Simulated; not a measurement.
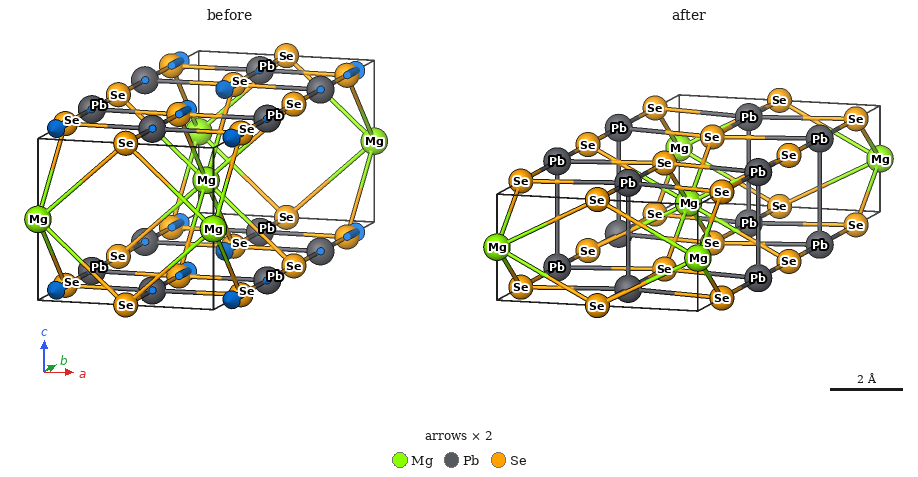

The structure of a crystal of MgPb₂Se₃ (built on the SrCu2O3-65 type type) before (left) and after (right) a relaxation, at one scale. The blue arrows give the displacements (the part carried along by the change of the cell is left out), 2 times their true length.

A ball-and-stick model of the conventional cell (2 times the calculation's cell), seen slightly off an axis. Lengths and directions refer to the drawn axes.

Computed with DFT, PBEsol, plane waves, PAW. (plane-wave cutoff 420 eV; k-point mesh 4 × 4 × 4; occupations fermi dirac; smearing width 0.03 eV; no spin polarisation; cell and atoms relaxed; force threshold 0.01 eV/Å; at most 120 steps)

**Describe what moved and what it gained.**

After 13 accepted moves (15 points after the start) the energy has fallen by 6.013 eV per cell of the calculation. The largest force component goes from 3.5 to 0.00065 eV/Å. The pressure goes from 13.26 to 0.00 GPa. At 2 points the geometry stayed and the basis and grid were re-selected for the new cell (energy shift of 6.6 meV per cell of the calculation at most each time). The largest moves relative to the cell, 0.66 Å, are those of Se atoms. By element the largest moves are Se 0.66 Å, Pb 0.06 Å. Mg stays in place. The drawn cell changes as follows: a 5.158 → 5.906 Å (+14.5 %), b 15.028 → 17.017 Å (+13.2 %), c 4.600 → 3.018 Å (−34.4 %); the volume changes by −14.9 %. Some distances before and after: Se–Se 4.600 → 3.018 Å, Pb–Pb 4.600 → 3.018 Å, Pb–Se 2.472 → 3.397 Å, Mg–Se 3.441 → 2.700 Å. Among the angles between lasting bonds that change: Se–Pb–Se 176.6° → 155.7°, Pb–Se–Pb 176.6° → 155.7°, Se–Pb–Se 91.7° → 77.9°. The space group stays Cmmm (No. 65). Cost: 55 s on 2 threads of Intel(R) Xeon(R) 6975P-C (Granite Rapids), with other jobs on the host, peak memory 0.63 GiB.
